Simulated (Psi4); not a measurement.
## Run report: BF4 (charge −1), property calculation

BF4, charge −1, SMILES F[B-](F)(F)F, computed with M06-L/6-311+G**, RKS (Psi4 1.11).

The geometry comes from this level: PBE0-D4/def2-TZVPD.

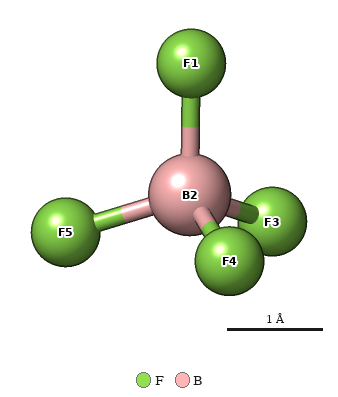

Fig. 1: The structure (ball-and-stick view, seen at a tilt; atoms are numbered from 1 in the order of the input). Bond lengths as drawn: B–F 1.41 Å.

Input (calc.dat)
```
memory 1600 mb

molecule geom {
  -1 1
  F     -0.057100    -0.040200     1.404000
  B      0.000000     0.000000     0.000100
  F      0.948900    -0.931000    -0.457200
  F     -1.262500    -0.319100    -0.529700
  F      0.370700     1.290300    -0.417200
  units angstrom
  symmetry c1
}

set globals {
  basis 6-311+G**
  reference rks
  puream true
  scf_type pk
  dft_radial_points 35
  dft_spherical_points 110
}

result, w = energy("m06-l", return_wfn=True)
oeprop(w, "DIPOLE", "QUADRUPOLE", "MULLIKEN_CHARGES", "LOWDIN_CHARGES", title="M06-L")
print_variables()
```

Run on 1 thread of Intel Xeon (Granite Rapids), 12 GiB of memory available, shared host.

Command:
```bash
psi4 calc.dat calc.out -n 1
```

The program's output
```
Psi4 1.11 release

   => Loading Basis Set <=

    Name: 6-311+G**
    Role: ORBITAL
    Keyword: BASIS

         ---------------------------------------------------------
                                   SCF
                              RKS Reference
                        1 Threads,   1525 MiB Core
         ---------------------------------------------------------

  ==> Geometry <==

    Molecular point group: c1
    Full point group: C1

    Geometry (in Angstrom), charge = -1, multiplicity = 1:

       Center              X                  Y                   Z               Mass
    ------------   -----------------  -----------------  -----------------  -----------------
         F           -0.057100000000    -0.040200000000     1.404009182563    18.998403162730
         B           -0.000000000000     0.000000000000     0.000109182563    11.009305360000
         F            0.948900000000    -0.931000000000    -0.457190817437    18.998403162730
         F           -1.262500000000    -0.319100000000    -0.529690817437    18.998403162730
         F            0.370700000000     1.290300000000    -0.417190817437    18.998403162730

  Running in c1 symmetry.

  Rotational constants: A =      0.16838  B =      0.16837  C =      0.16837 [cm^-1]
  Rotational constants: A =   5047.79396  B =   5047.73293  C =   5047.51218 [MHz]
  Nuclear repulsion =  179.786669064899513

  Charge       = -1
  Multiplicity = 1
  Electrons    = 42
  Nalpha       = 21
  Nbeta        = 21

  ==> Algorithm <==

  SCF Algorithm Type is PK.
  DIIS enabled.
  MOM disabled.
  Fractional occupation disabled.
  Guess Type is SAD.
  Energy threshold   = 1.00e-06
  Density threshold  = 1.00e-06
  Integral threshold = 1.00e-12

  ==> Primary Basis <==

  Basis Set: 6-311+G**
    Blend: 6-311+G**
    Number of shells: 50
    Number of basis functions: 110
    Number of Cartesian functions: 115
    Spherical Harmonics?: true
    Max angular momentum: 2

  ==> DFT Potential <==

   => LibXC <=

    Version 7.1.2

   => Composite Functional: M06-L <=

    M06-L Meta-GGA XC Functional

    Deriv               =              1
    GGA                 =           TRUE
    Meta                =           TRUE

    Exchange Hybrid     =          FALSE
    MP2 Hybrid          =          FALSE

   => Exchange Functionals <=

    1.0000   XC_MGGA_X_M06_L

   => Correlation Functionals <=

    1.0000   XC_MGGA_C_M06_L

   => LibXC Density Thresholds  <==

    XC_MGGA_C_M06_L:  1.00E-12
    XC_MGGA_X_M06_L:  1.00E-15

   => Molecular Quadrature <=

    Radial Scheme          =       TREUTLER
    Pruning Scheme         =           NONE
    Nuclear Scheme         =       TREUTLER

    Blocking Scheme        =         OCTREE
    BS radius alpha        =              1
    Pruning alpha          =              1
    Radial Points          =             35
    Spherical Points       =            110
    Total Points           =          18999
    Total Blocks           =            196
    Max Points             =            251
    Max Functions          =            108
    Weights Tolerance      =       1.00E-15

  ==> Integral Setup <==

  Using in-core PK algorithm.
   Calculation information:
      Number of atoms:                   5
      Number of AO shells:              50
      Number of primitives:             95
      Number of atomic orbitals:       115
      Number of basis functions:       110

      Integral cutoff                 1.00e-12
      Number of threads:                 1

  Performing in-core PK
  Using 37277130 doubles for integral storage.
  We computed 723565 shell quartets total.
  Whereas there are 813450 unique shell quartets.

  ==> DiskJK: Disk-Based J/K Matrices <==

    J tasked:                  Yes
    K tasked:                   No
    wK tasked:                  No
    Memory [MiB]:             1117
    Schwarz Cutoff:          1E-12

  Cached 20.4% of DFT collocation blocks in 0.022 [GiB].

  Minimum eigenvalue in the overlap matrix is 3.2802601877E-04.
  Reciprocal condition number of the overlap matrix is 4.4467939887E-05.
    Using symmetric orthogonalization.

  ==> Pre-Iterations <==

  SCF Guess: Superposition of Atomic Densities via on-the-fly atomic UHF (no occupation information).

   -------------------------
    Irrep   Nso     Nmo
   -------------------------
     A        110     110
   -------------------------
    Total     110     110
   -------------------------

  ==> Iterations <==

                        Total Energy        Delta E     RMS |[F,P]|

   @RKS iter SAD:  -423.73184373415779   -4.23732e+02   0.00000e+00
   @RKS iter   1:  -424.37464774902867   -6.42804e-01   7.88283e-03 DIIS/ADIIS
   @RKS iter   2:  -424.04339119445444    3.31257e-01   1.23217e-02 DIIS/ADIIS
   @RKS iter   3:  -424.60297063435621   -5.59579e-01   4.99547e-04 DIIS/ADIIS
   @RKS iter   4:  -424.60388224357706   -9.11609e-04   1.83584e-04 DIIS/ADIIS
   @RKS iter   5:  -424.60403958363514   -1.57340e-04   2.04171e-05 DIIS
   @RKS iter   6:  -424.60404159798543   -2.01435e-06   5.23517e-06 DIIS
   @RKS iter   7:  -424.60404167778830   -7.98029e-08   2.21133e-06 DIIS
   @RKS iter   8:  -424.60404169507513   -1.72868e-08   1.34821e-07 DIIS
  Energy and wave function converged.

  ==> Post-Iterations <==

   Electrons on quadrature grid:
      Ntotal   =   42.0004891788 ; deviation = 4.892e-04

    Orbital Energies [Eh]
    ---------------------

    Doubly Occupied:

       1A    -24.251169     2A    -24.250907     3A    -24.250894
       4A    -24.250755     5A     -6.541697     6A     -0.973671
       7A     -0.923373     8A     -0.923308     9A     -0.923243
      10A     -0.311349    11A     -0.252116    12A     -0.251873
      13A     -0.251757    14A     -0.163014    15A     -0.162916
      16A     -0.144816    17A     -0.144637    18A     -0.144505
      19A     -0.110485    20A     -0.110386    21A     -0.110275

    Virtual:

      22A      0.161143    23A      0.171332    24A      0.171374
      25A      0.171482    26A      0.387499    27A      0.387524
      28A      0.387589    29A      0.412984    30A      0.445181
      31A      0.445729    32A      0.450235    33A      0.459395
      34A      0.459507    35A      0.459866    36A      0.509659
      37A      0.509780    38A      0.509842    39A      0.523852
      40A      0.523980    41A      0.524020    42A      0.612384
      43A      0.613188    44A      0.614029    45A      0.614441
      46A      0.712201    47A      0.712456    48A      0.713291
      49A      0.951281    50A      1.190446    51A      1.190747
      52A      1.386876    53A      1.386950    54A      1.387129
      55A      1.492005    56A      1.492197    57A      1.553395
      58A      1.553663    59A      1.553976    60A      1.577053
      61A      1.598649    62A      1.599015    63A      1.599922
      64A      1.630987    65A      1.631350    66A      1.631709
      67A      2.139878    68A      2.140141    69A      2.140721
      70A      2.233249    71A      2.464685    72A      2.465168
      73A      2.465491    74A      3.997864    75A      3.998299
      76A      3.998837    77A      4.025462    78A      4.026285
      79A      4.026990    80A      4.027717    81A      4.028393
      82A      4.073233    83A      4.073692    84A      4.074823
      85A      4.323651    86A      4.324176    87A      4.324369
      88A      4.445307    89A      4.540933    90A      4.541164
      91A      4.893688    92A      4.894538    93A      4.895206
      94A      6.587279    95A      6.588025    96A      6.614200
      97A      6.614356    98A      6.615568    99A      6.668471
     100A      6.724870   101A      6.725519   102A      6.726126
     103A      6.905394   104A      6.906599   105A      6.907472
     106A     14.821204   107A     67.389802   108A     67.389846
     109A     67.389954   110A     67.403656

    Final Occupation by Irrep:
              A
    DOCC [    21 ]
    NA   [    21 ]
    NB   [    21 ]

  @RKS Final Energy:  -424.60404169507513

   => Energetics <=

    Nuclear Repulsion Energy =            179.7866690648995132
    One-Electron Energy =                -960.1169758460802086
    Two-Electron Energy =                 402.0611934382066579
    DFT Exchange-Correlation Energy =     -46.3349283521010591
    Empirical Dispersion Energy =           0.0000000000000000
    VV10 Nonlocal Energy =                  0.0000000000000000
    Total Energy =                       -424.6040416950751251

Computation Completed

Properties will be evaluated at   0.000000,   0.000000,   0.000000 [a0]

Properties computed using the SCF density matrix

 Multipole Moments:

 ------------------------------------------------------------------------------------
     Multipole            Electronic (a.u.)      Nuclear  (a.u.)        Total (a.u.)
 ------------------------------------------------------------------------------------

 L = 1.  Multiply by 2.5417464519 to convert [e a0] to [Debye]
 Dipole X            :         -0.0004733           -0.0000000           -0.0004733
 Dipole Y            :         -0.0011098            0.0000000           -0.0011098
 Dipole Z            :         -0.0011130           -0.0000444           -0.0011574
 Magnitude           :                                                    0.0016719

 ------------------------------------------------------------------------------------

	total time  =          3 seconds =       0.05 minutes

Properties will be evaluated at   0.000000,   0.000000,   0.000000 [a0]

Properties computed using the M06-L density matrix

 Multipole Moments:

 ------------------------------------------------------------------------------------
     Multipole            Electronic (a.u.)      Nuclear  (a.u.)        Total (a.u.)
 ------------------------------------------------------------------------------------

 L = 1.  Multiply by 2.5417464519 to convert [e a0] to [Debye]
 Dipole X            :         -0.0004733           -0.0000000           -0.0004733
 Dipole Y            :         -0.0011098            0.0000000           -0.0011098
 Dipole Z            :         -0.0011130           -0.0000444           -0.0011574
 Magnitude           :                                                    0.0016719

 L = 2.  Multiply by 1.3450342976 to convert [e a0^2] to [Debye ang]
 Quadrupole XX       :       -108.2263203           84.6876854          -23.5386349
 Quadrupole XY       :         -0.0012023            0.0015260            0.0003237
 Quadrupole XZ       :         -0.0001167            0.0027232            0.0026065
 Quadrupole YY       :       -108.2304940           84.6902431          -23.5402509
 Quadrupole YZ       :          0.0028652           -0.0023619            0.0005033
 Quadrupole ZZ       :       -108.2274375           84.6841313          -23.5433062
 Traceless XX        :          0.0017636            0.0003322            0.0020958
 Traceless YY        :         -0.0024101            0.0028898            0.0004797
 Traceless ZZ        :          0.0006465           -0.0032220           -0.0025755

 ------------------------------------------------------------------------------------
  Mulliken Charges: (a.u.)
   Center  Symbol    Alpha    Beta     Spin     Total
       1     F     4.75979  4.75979  0.00000 -0.51957
       2     B     1.96196  1.96196  0.00000  1.07609
       3     F     4.75970  4.75970  0.00000 -0.51940
       4     F     4.75914  4.75914  0.00000 -0.51827
       5     F     4.75942  4.75942  0.00000 -0.51885

   Total alpha = 21.00000, Total beta = 21.00000, Total charge = -1.00000

  Lowdin Charges: (a.u.)
   Center  Symbol    Alpha    Beta     Spin     Total
       1     F     4.58743  4.58743  0.00000 -0.17485
       2     B     2.65084  2.65084  0.00000 -0.30168
       3     F     4.58721  4.58721  0.00000 -0.17442
       4     F     4.58720  4.58720  0.00000 -0.17439
       5     F     4.58733  4.58733  0.00000 -0.17466

  Total alpha = 21.00000, Total beta = 21.00000, Total charge = -1.00000

  Variable Map:
  ----------------------------------------------------------------------------
  "CURRENT ENERGY"              =>    -424.604041695075
  "CURRENT REFERENCE ENERGY"    =>    -424.604041695075
  "DD SOLVATION ENERGY"         =>       0.000000000000
  "DFT FUNCTIONAL TOTAL ENERGY" =>    -424.604041695075
  "DFT TOTAL ENERGY"            =>    -424.604041695075
  "DFT VV10 ENERGY"             =>       0.000000000000
  "DFT XC ENERGY"               =>     -46.334928352101
  "GRID ELECTRONS ALPHA"        =>      21.000244589381
  "GRID ELECTRONS BETA"         =>      21.000244589381
  "GRID ELECTRONS TOTAL"        =>      42.000489178763
  "NUCLEAR REPULSION ENERGY"    =>     179.786669064900
  "ONE-ELECTRON ENERGY"         =>    -960.116975846080
  "PCM POLARIZATION ENERGY"     =>       0.000000000000
  "PE ENERGY"                   =>       0.000000000000
  "SCF ITERATION ENERGY"        =>    -424.604041695075
  "SCF ITERATIONS"              =>       8.000000000000
  "SCF TOTAL ENERGY"            =>    -424.604041695075
  "TWO-ELECTRON ENERGY"         =>     402.061193438207
  "XC GRID RADIAL POINTS"       =>      35.000000000000
  "XC GRID SPHERICAL POINTS"    =>     110.000000000000
  "XC GRID TOTAL POINTS"        =>   18999.000000000000

  Array Variable Map:
  ----------------------------------------------------------------------------
  "CURRENT DIPOLE"              =>      -0.000473282893 ... -0.001157391969 1 by 3
  "M06-L DIPOLE"                =>      -0.000473282893 ... -0.001157391969 1 by 3
  "M06-L QUADRUPOLE"            =>     -23.538634886107 ... -23.543306204398 1 by 6
  "SCF DIPOLE"                  =>      -0.000473282893 ... -0.001157391969 1 by 3
  "SCF TOTAL ENERGIES"          =>    -423.731843734158 ... -424.604041695075 1 by 9

    Psi4 run time: 0:00:03.14
```

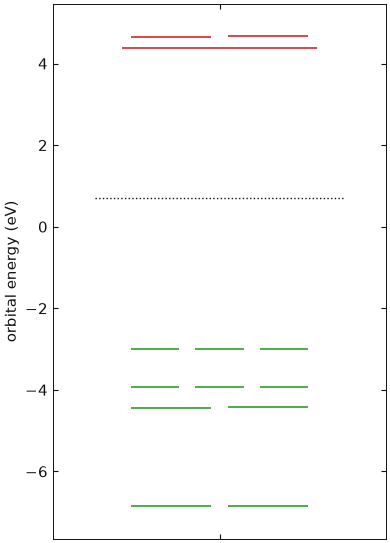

Fig. 2: Orbital energies near the frontier; the dotted line parts filled from empty levels, and levels within 0.02 eV of each other stand side by side. Highest filled −3.00 eV, lowest empty 4.38 eV, 7.38 eV apart.

Results in brief

```csv
quantity,value
outcome,converged
total energy,−424.604042 hartree
basis functions,110
HOMO,−3.00 eV
LUMO,4.38 eV
wall time,4.2 s
peak memory,0.5 GiB
```
